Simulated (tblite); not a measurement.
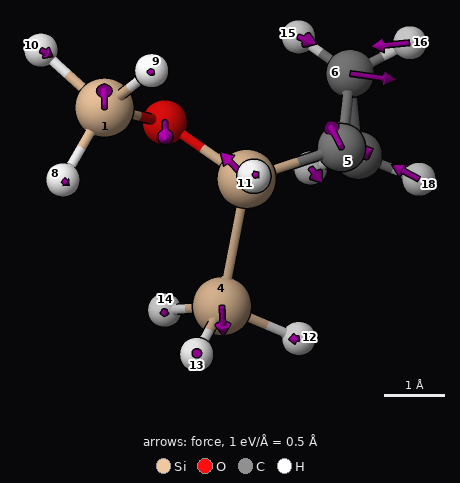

Starting geometry of C3H11OSi3 (multiplicity 2) with the computed forces as purple arrows. Style: ball-and-stick. Shown at a tilt.

The calculation used GFN2-xTB geometry optimisation, gas phase (tblite). 

### What follows when this structure is relaxed?

It isn't relaxed: the largest force vector, on the O atom, is 2.56 eV/Å. The final displacements follow the starting forces only in part (cosine between the two patterns 0.31). The energy falls by 27.6 kcal/mol in 182 geometry steps. The largest move after the best rigid fit is that of an H atom, 1.65 Å. By element the largest moves are H 1.65 Å, O 1.48 Å, C 0.84 Å, Si 0.54 Å. Near-neighbour distances that change, for instance: Si–Si 2.818 → 3.200 Å, O–Si 1.712 → 1.612 Å, Si–Si 2.234 → 2.327 Å, O–Si 1.716 → 1.632 Å. Bond angles that change, for instance: Si–O–Si 110.6° → 161.2°, Si–C–C 122.8° → 139.5°, Si–C–C 121.9° → 137.4°. Among other motions, torsion angles change about O–Si by about 150°, O–Si by about 150°, Si–Si by about 35°.

Time and hardware: the GFN2-xTB geometry optimisation behind this (18 atoms in its input) needed 1.7 s (wall time) on one thread of Arm Neoverse V1, with a peak memory of 0.18 GiB. The host was shared with other jobs.
